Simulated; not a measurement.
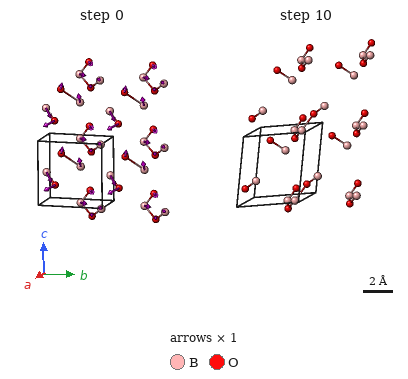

The structure of crystalline BO (built on the FeSi (B20)_198 type) (coarse preliminary run) before (left) and after (right) a relaxation, at one scale. The purple arrows give the displacements (the part carried along by the change of the cell is left out), at their true length.

A ball-and-stick model of the cell of the calculation, repeated 1 × 2 × 2 with one cell outlined, seen slightly off an axis.

Theory: DFT PBE, scalar-relativistic, plane waves, PAW. Set-up: plane-wave cutoff 420 eV; k-point mesh 6 × 6 × 6; occupations gaussian; smearing width 0.1 eV; no spin polarisation; cell and atoms relaxed; force threshold 0.015 eV/Å; at most 120 steps.

Describe what moved and what it gained.

The run was cut off at its time limit before the relaxation converged, so the last structure is only a point on the way. After 10 geometry steps the energy has fallen by 1243 meV per atom. Largest force component: 4.3 eV/Å at the start, 1.3 eV/Å at the end. Pressure: −0.29 GPa at the start and −2.12 GPa at the end. The atom that moves furthest relative to the cell is an O atom (1.09 Å along [3 −3 −1]). Largest moves by element: O 1.09 Å, B 0.87 Å. The volume changes by −2.9 %, with a 4.540 → 4.369 Å (−3.8 %), b 4.560 → 4.368 Å (−4.2 %), c 4.589 → 5.022 Å (+9.4 %), α 91.6° → 79.4°, β 86.9° → 91.9°, γ 90.5° → 102.2°. Near-neighbour distances that change, for instance: B–B 3.199 → 2.243 Å, B–O 2.420 → 1.483 Å, B–O 2.114 → 1.581 Å, B–O 1.842 → 1.308 Å. New near contacts form: B–O (1.98 → 1.44 Å), B–O (2.11 → 1.58 Å), B–O (2.42 → 1.48 Å). Among the angles between lasting bonds that change: O–B–O 118.3° → 144.1°, B–O–B 123.4° → 128.0°. The space group stays P1 (No. 1).

The PBE cell relaxation behind this (8 atoms in its input) was stopped at its time limit after 8 min of wall time on one thread of Intel Xeon Platinum 8259CL (Skylake/Cascade Lake), with a peak memory of 0.54 GiB. Launch command: `dft run input.yaml --threads 1 --pin off --max-ram 2560MiB --backend cpu --events-out ev --progress --plain --runs-dir out`. The host was shared, so the time is rough. The program was a development build.
